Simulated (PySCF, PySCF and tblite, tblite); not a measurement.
# C7H6N2O: a path driven as rotation about a bond, and NMR exchange, part 2 of 2

PySCF and tblite. Atoms count from 0. Earlier steps stand in the parts before.

### Step 8. Shieldings, saddle of leg 1: PBE0/pcSseg-1

Job settings and geometry (Å):

```
{"job": {"kind": "nmr", "xc": "PBE0", "basis": "pcSseg-1", "pop": false}, "charge": 0, "multiplicity": 1}
C      2.954613    -0.127034     0.695954
C      1.917797    -0.619853     0.347768
C      0.713303    -1.316872    -0.044812
O      0.582830    -2.518454     0.027638
N     -0.253548    -0.477625    -0.514770
C     -1.531136    -1.002612    -0.942630
C     -0.053516     0.913841    -0.613598
C     -0.384311     1.768773     0.354818
C     -0.958889     1.354914     1.574146
N     -1.441688     1.030505     2.561433
H      3.854050     0.324454     0.997338
H     -1.485227    -2.086614    -0.845806
H     -2.334731    -0.614681    -0.312574
H     -1.725260    -0.734119    -1.983559
H      0.376184     1.272694    -1.544744
H     -0.230473     2.832684     0.243397
```

The log of the run:

```text
coarse grid: 14536 points
cycle   1  E = -454.1221970446  dE =  1.865e+00  |g| = 9.581e-01  |ddm| = 3.963e+00
cycle   2  E = -452.9162569465  dE =  1.206e+00  |g| = 2.533e+00  |ddm| = 3.568e+00
cycle   3  E = -454.3035196594  dE = -1.387e+00  |g| = 2.393e-01  |ddm| = 2.865e+00
cycle   4  E = -454.3133331899  dE = -9.814e-03  |g| = 1.555e-01  |ddm| = 3.859e-01
cycle   5  E = -454.3172599537  dE = -3.927e-03  |g| = 7.728e-02  |ddm| = 1.489e-01
cycle   6  E = -454.3185776034  dE = -1.318e-03  |g| = 1.655e-02  |ddm| = 6.030e-02
cycle   7  E = -454.3186323824  dE = -5.478e-05  |g| = 5.146e-03  |ddm| = 1.417e-02
cycle   8  E = -454.3186376887  dE = -5.306e-06  |g| = 1.757e-03  |ddm| = 4.765e-03
final grid: 143880 points
cycle   9  E = -454.3872525920  dE = -1.747e-05  |g| = 1.332e-02  |ddm| = 4.506e-02
cycle  10  E = -454.3871383131  dE =  1.143e-04  |g| = 2.775e-02  |ddm| = 3.678e-02
cycle  11  E = -454.3872866234  dE = -1.483e-04  |g| = 2.782e-03  |ddm| = 2.647e-02
cycle  12  E = -454.3872881926  dE = -1.569e-06  |g| = 6.855e-04  |ddm| = 2.235e-03
cycle  13  E = -454.3872882863  dE = -9.369e-08  |g| = 2.517e-04  |ddm| = 6.861e-04
cycle  14  E = -454.3872882992  dE = -1.296e-08  |g| = 1.031e-04  |ddm| = 2.369e-04
cycle  15  E = -454.3872883013  dE = -2.080e-09  |g| = 3.078e-05  |ddm| = 9.799e-05
cycle  16  E = -454.3872883015  dE = -2.062e-10  |g| = 1.061e-05  |ddm| = 2.778e-05
converged SCF energy = -454.3872883015

GIAO shielding tensors (ppm)
atom      isotropic    diamagn.    paramagn.     s11        s22        s33       span
  0 C       97.176     258.609    -161.433     35.228     40.827    215.473    180.245
  1 C      105.990     258.190    -152.201      2.901     21.068    293.999    291.098
  2 C       34.318     243.727    -209.409    -61.405     76.659     87.699    149.103
  3 O      -91.779     398.982    -490.762   -399.112   -222.510    346.283    745.395
  4 N      123.356     336.567    -213.211     15.133    134.917    220.018    204.884
  5 C      154.847     245.199     -90.353    126.850    153.214    184.476     57.626
  6 C       25.474     251.410    -225.936   -101.724     45.137    133.009    234.733
  7 C       70.746     255.428    -184.682    -38.733     94.820    156.152    194.885
  8 C       68.430     261.048    -192.619    -44.568    -43.450    293.307    337.875
  9 N      -69.094     340.415    -409.508   -221.212   -205.175    219.106    440.318
 10 H       29.152      33.627      -4.475     24.737     25.389     37.330     12.594
 11 H       26.775      29.923      -3.148     22.189     26.768     31.369      9.180
 12 H       29.037      30.168      -1.131     23.113     28.728     35.269     12.155
 13 H       29.321      28.650       0.672     24.371     27.198     36.396     12.025
 14 H       24.586      30.831      -6.245     22.969     24.255     26.533      3.563
 15 H       25.973      28.639      -2.666     23.747     26.005     28.167      4.420
```

Wall time 17 s (1 thread of AMD EPYC 9R45, shared host); peak memory 0.93 GiB.

In short: HOMO -7.86 eV, LUMO -2.15 eV; dipole 5.60 D.

### Step 9. Shieldings, end: PBE0/pcSseg-1

Job settings and geometry (Å):

```
{"job": {"kind": "nmr", "xc": "PBE0", "basis": "pcSseg-1", "pop": false}, "charge": 0, "multiplicity": 1}
C      2.639870    -0.101059     1.042785
C      1.580483    -0.500842     0.643077
C      0.440031    -1.214062     0.130158
O      0.340181    -2.417327     0.223255
N     -0.476468    -0.453390    -0.569032
C     -1.456977    -1.151554    -1.375689
C     -0.487021     0.922337    -0.632442
C     -0.206890     1.785332     0.356426
C      0.039781     1.452791     1.698028
N      0.166487     1.256092     2.822069
H      3.534010     0.311581     1.408242
H     -1.269307    -2.220238    -1.282595
H     -2.466319    -0.933907    -1.023007
H     -1.368828    -0.853469    -2.422435
H     -0.807014     1.312305    -1.593104
H     -0.231121     2.847088     0.153563
```

The log of the run:

```text
coarse grid: 14536 points
cycle   1  E = -454.1189114559  dE =  1.902e+00  |g| = 9.665e-01  |ddm| = 3.976e+00
cycle   2  E = -453.1773876906  dE =  9.415e-01  |g| = 2.338e+00  |ddm| = 3.757e+00
cycle   3  E = -454.3102803525  dE = -1.133e+00  |g| = 1.915e-01  |ddm| = 2.964e+00
cycle   4  E = -454.3178657557  dE = -7.585e-03  |g| = 9.470e-02  |ddm| = 3.139e-01
cycle   5  E = -454.3197959061  dE = -1.930e-03  |g| = 2.644e-02  |ddm| = 1.076e-01
cycle   6  E = -454.3199345519  dE = -1.386e-04  |g| = 1.290e-02  |ddm| = 3.401e-02
cycle   7  E = -454.3199709274  dE = -3.638e-05  |g| = 4.050e-03  |ddm| = 1.129e-02
cycle   8  E = -454.3199741611  dE = -3.234e-06  |g| = 1.590e-03  |ddm| = 3.726e-03
final grid: 143880 points
cycle   9  E = -454.3890324302  dE = -2.213e-05  |g| = 1.320e-02  |ddm| = 5.862e-02
cycle  10  E = -454.3889176923  dE =  1.147e-04  |g| = 2.746e-02  |ddm| = 3.851e-02
cycle  11  E = -454.3890674998  dE = -1.498e-04  |g| = 2.289e-03  |ddm| = 2.709e-02
cycle  12  E = -454.3890685821  dE = -1.082e-06  |g| = 4.369e-04  |ddm| = 1.942e-03
cycle  13  E = -454.3890686033  dE = -2.125e-08  |g| = 3.108e-04  |ddm| = 5.074e-04
cycle  14  E = -454.3890686242  dE = -2.085e-08  |g| = 6.914e-05  |ddm| = 2.908e-04
cycle  15  E = -454.3890686253  dE = -1.070e-09  |g| = 1.615e-05  |ddm| = 7.128e-05
cycle  16  E = -454.3890686253  dE = -4.331e-11  |g| = 8.981e-06  |ddm| = 1.898e-05
converged SCF energy = -454.3890686253

GIAO shielding tensors (ppm)
atom      isotropic    diamagn.    paramagn.     s11        s22        s33       span
  0 C       89.622     259.827    -170.205     29.220     34.774    204.871    175.651
  1 C      105.336     263.372    -158.035      7.803     16.019    292.187    284.385
  2 C       33.002     241.549    -208.547    -63.409     75.389     87.027    150.435
  3 O     -139.166     398.527    -537.693   -483.045   -262.066    327.613    810.658
  4 N      102.047     334.983    -232.936     -1.140    128.281    178.999    180.139
  5 C      153.079     243.849     -90.770    127.594    145.477    186.167     58.574
  6 C       35.869     250.763    -214.894    -80.796     58.154    130.248    211.044
  7 C       92.761     255.397    -162.635      3.245    112.089    162.950    159.706
  8 C       64.967     260.173    -195.206    -53.384    -42.385    290.670    344.053
  9 N      -77.279     340.138    -417.416   -223.308   -188.375    179.848    403.156
 10 H       28.690      34.117      -5.428     24.316     25.393     36.360     12.044
 11 H       26.740      29.130      -2.390     21.711     27.365     31.143      9.432
 12 H       29.042      28.282       0.759     24.075     27.184     35.866     11.791
 13 H       29.162      28.239       0.924     24.548     27.227     35.712     11.164
 14 H       25.104      30.792      -5.689     22.168     24.711     28.432      6.263
 15 H       26.564      28.060      -1.496     23.162     27.691     28.841      5.680
```

Run time: 17 s. Hardware: 1 thread of AMD EPYC 9R45, shared host; peak memory 0.95 GiB.

This run: HOMO -7.39 eV, LUMO -1.92 eV; dipole 5.61 D.

### Step 10. Kinetics and line shapes

Job settings and geometry (Å):

```
{"job": {"smiles": "C#CC(=O)N(C)/C=C\\C#N", "charge": 0, "mult": 1, "motion": "rotation", "what": "enamine", "atoms": [6, 4], "drives": [{"terms": [["t", [7, 6, 4, 2], 0.25], ["t", [7, 6, 4, 5], 0.25], ["t", [14, 6, 4, 2], 0.25], ["t", [14, 6, 4, 5], 0.25]], "by": 180, "n": 12}], "flip": [6, 4], "study": "path", "level": {"kind": "nmr", "xc": "PBE0", "basis": "pcSseg-1"}, "fields": [60, 360, 400], "first": 3, "seed": 308, "kind": "path"}, "charge": 0, "multiplicity": 1}
C      3.468519    -0.479139    -0.170133
C      2.305201    -0.768601    -0.240732
C      0.979717    -1.320936    -0.379152
O      0.805538    -2.479975    -0.683623
N     -0.066010    -0.447593    -0.143197
C     -1.409813    -0.966344    -0.271733
C      0.149765     0.859032     0.199071
C     -0.769197     1.807296     0.452753
C     -2.166314     1.694124     0.429425
N     -3.315431     1.685122     0.432143
H      4.473348    -0.180970    -0.096467
H     -1.337190    -2.018427    -0.545382
H     -1.946891    -0.872299     0.672480
H     -1.955101    -0.425975    -1.046053
H      1.197111     1.125219     0.263823
H     -0.420850     2.798412     0.711586
```

The log of the run:

```text
stationary points (kcal/mol above the start)
  n  kind          group   xTB      DFT    lowest mode
  0  minimum      Cs       0.00     0.00      43.7
  1  saddle       C1       9.42     8.90     -78.7
  2  minimum      C1       4.53     7.47      55.4

GFN2-xTB energies: T/K, barrier G, reaction G (kcal/mol), k forward, k back (1/s)
 150.00     8.48     4.15        2.8   1.57e+06
 200.00     8.49     4.13   4.37e+03   7.11e+07
 250.00     8.52     4.11    3.7e+05   7.19e+08
 298.15     8.56     4.08   6.59e+06   3.24e+09
 350.00     8.62     4.06   6.09e+07   1.04e+10
 400.00     8.68     4.04   3.02e+08   2.43e+10
 500.00     8.83     4.00   2.87e+09   8.03e+10

PBE0/pcSseg-1 + D3(BJ) energies: T/K, barrier G, reaction G (kcal/mol), k forward, k back (1/s)
 150.00     7.97     7.09       15.5   1.68e+11
 200.00     7.98     7.07   1.58e+04   4.21e+11
 250.00     8.01     7.05   1.03e+06   7.49e+11
 298.15     8.05     7.03   1.56e+07    1.1e+12
 350.00     8.10     7.00   1.27e+08   1.49e+12
 400.00     8.17     6.98   5.75e+08   1.87e+12
 500.00     8.32     6.94   4.81e+09   2.59e+12
```

Barriers by level (kcal/mol; entropies in cal/(mol K)). Zero-point and thermal terms come from xTB in every row. ΔG‡ leaves symmetry out; the rate counts equivalent paths (a factor of 2); effective ΔG‡, where given, is the barrier that would give that rate by Eyring's equation alone:

| level | ΔE‡ | with zero-point | ΔH‡ | ΔS‡ | ΔG‡ (298 K) | ΔE of reaction | k at 298 K (1/s) | effective ΔG‡ |
| --- | --- | --- | --- | --- | --- | --- | --- | --- |
| GFN2-xTB | 9.42 | 8.46 | 8.30 | -0.9 | 8.56 | 4.53 | 6.6e+06 | 8.15 |
| PBE0/pcSseg-1 + D3(BJ) | 8.91 | 7.95 | 7.79 | -0.9 | 8.05 | 7.47 | 1.6e+07 | 7.64 |

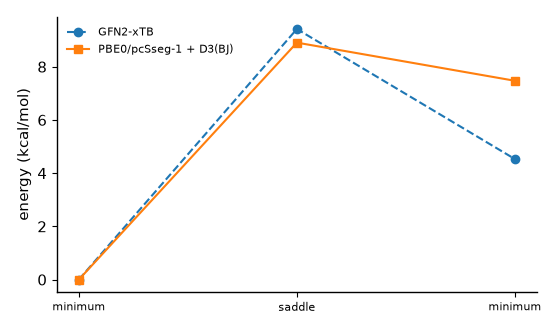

The xTB stationary points, at both levels.

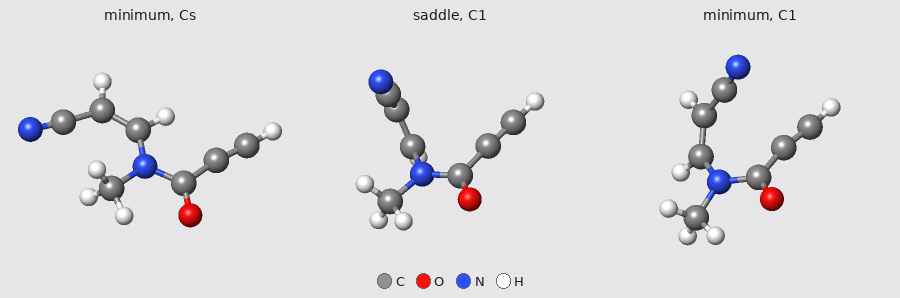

The stationary points in order.

Sites that the driver pairs across this motion, and where their lines would merge (no couplings; faster rotations or exchange between molecules can average them sooner):

| nucleus | sites: shielding (ppm) | proton frequency (MHz) | spread (Hz) | coalescence (K) | lines at 298 K |
| --- | --- | --- | --- | --- | --- |
| ¹³C | C7: 108.2; C7 (end): 92.8 | 400 | 1550 | not given | – |
| ¹⁵N | N9: -56.4; N9 (end): -77.3 | 400 | 849 | not given | – |
| ¹⁵N | N4: 85.5; N4 (end): 102.0 | 400 | 673 | not given | – |
| ¹⁷O | O3: -149.0; O3 (end): -139.2 | 400 | 532 | not given | – |
| ¹H | H14: 23.88; H14 (end): 25.10 | 400 | 491 | not given | – |
| ¹³C | C1: 109.5; C1 (end): 105.3 | 400 | 423 | not given | – |
| ¹³C | C0: 93.0; C0 (end): 89.6 | 400 | 336 | not given | – |
| ¹³C | C5: 156.3; C5 (end): 153.1 | 400 | 320 | not given | – |

A dash: the driver gave no coalescence for this row (it judged the minor form too scarce).

Rows that set an atom against itself at the end compare its shielding in the two forms.

Lines of quadrupolar nuclei are broad, so their coalescence could hardly be seen.

### Step 11. What came out

What follows sums up all 2 parts.

```
                        quantity                             value
barrier (PBE0/pcSseg-1 + D3(BJ))  ΔE‡ 8.9, ΔG‡(298 K) 8.1 kcal/mol
              barrier (GFN2-xTB)                  ΔE‡ 9.4 kcal/mol
                   rate at 298 K                       1.6e+07 s⁻¹
                 end of the path       7.5 kcal/mol from the start
```

**Reading.** DFT puts the top 8.9 kcal/mol above the start (xTB: 9.4); the rate from the DFT barrier is 1.6e+07 s⁻¹ at 298 K. An error of 1.4 kcal/mol changes that rate tenfold.
